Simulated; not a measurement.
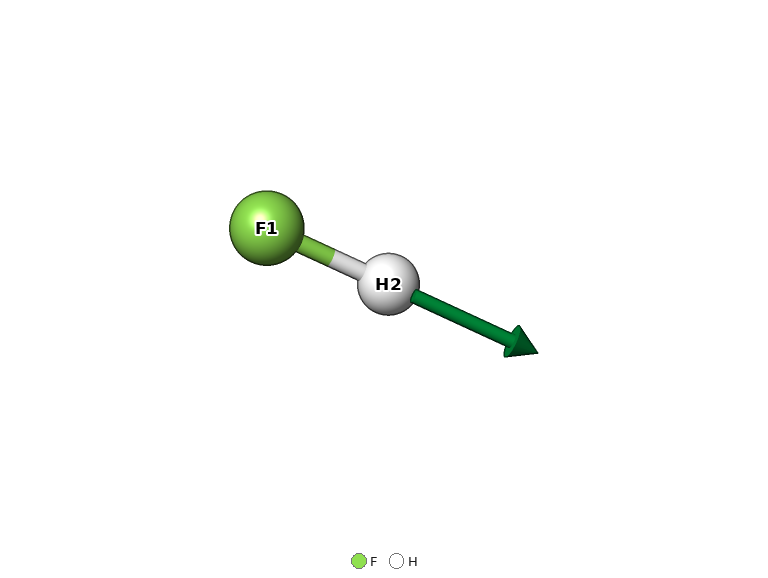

The arrows show one normal mode. Harmonic vibrations computed with RKS PBE0-D4/def2-TZVP at a stationary point of the same level.

**What kind of motion is it?**

Mostly F–H stretching.

**Estimate its harmonic wavenumber.**

4154 cm⁻¹; it is mode 1 of 1 counted from the lowest.

The PBE0-D4/def2-TZVP vibrational analysis behind this (2 atoms in its input) took 0.5 s of wall time on 4 threads (processor not recorded). The program was a development build.
